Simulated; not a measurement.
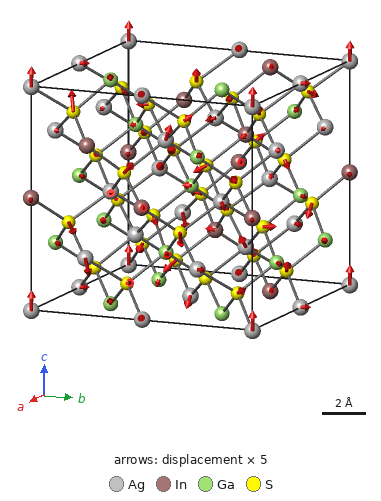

A relaxation of crystalline Ag16In6Ga10S32 (a generated structure, set up in P1). The starting structure is drawn; red arrows show the displacements, magnified 5 times.

A ball-and-stick model of the cell of the calculation, seen slightly off an axis.

Method: DFT, PBEsol, PAW, plane waves. (plane-wave cutoff 420 eV; k-point mesh 1 × 1 × 1; mesh shifted by (0.25, 0.25, 0.25); no spin polarisation; cell relaxed at fixed alpha, beta, gamma; force threshold 0.03 eV/Å; at most 80 steps)

> Describe the change and its energy.

The largest move relative to the cell is that of an S atom, 0.23 Å roughly along [−1 −1 3]. By element the largest moves are S 0.23 Å, Ag 0.21 Å, Ga 0.11 Å, In 0.10 Å. The volume changes by −0.2 %, with a 11.419 → 11.420 Å (0.0 %), b 11.419 → 11.403 Å (−0.1 %), c 10.812 → 10.808 Å (0.0 %). Some distances before and after: In–S 2.288 → 2.466 Å, In–S 2.334 → 2.483 Å, In–S 2.332 → 2.464 Å, Ga–S 2.418 → 2.295 Å. Among the angles between lasting bonds that change: Ag–S–Ag 101.7° → 113.4°, S–Ag–S 112.0° → 122.6°, Ag–S–Ag 104.8° → 94.7°. The space group stays P1 (No. 1). Over 6 geometry steps the energy falls by 2.647 eV per cell of the calculation. Largest force component: 1.8 eV/Å at the start, 0.012 eV/Å at the end. The pressure goes from 0.80 to 0.00 GPa.

Run time: the run behind this (64 atoms in its input) needed 7.2 s of wall time on one NVIDIA GB200 GPU, with 8 threads of Arm Neoverse V2. The command was `dft run in.yaml --threads 8 --pin off --max-ram 118750MiB --runs-dir r --events-out ev --progress --plain --backend cuda --devices 0, --max-vram 170GiB`. The host was shared, and the program was a development build.
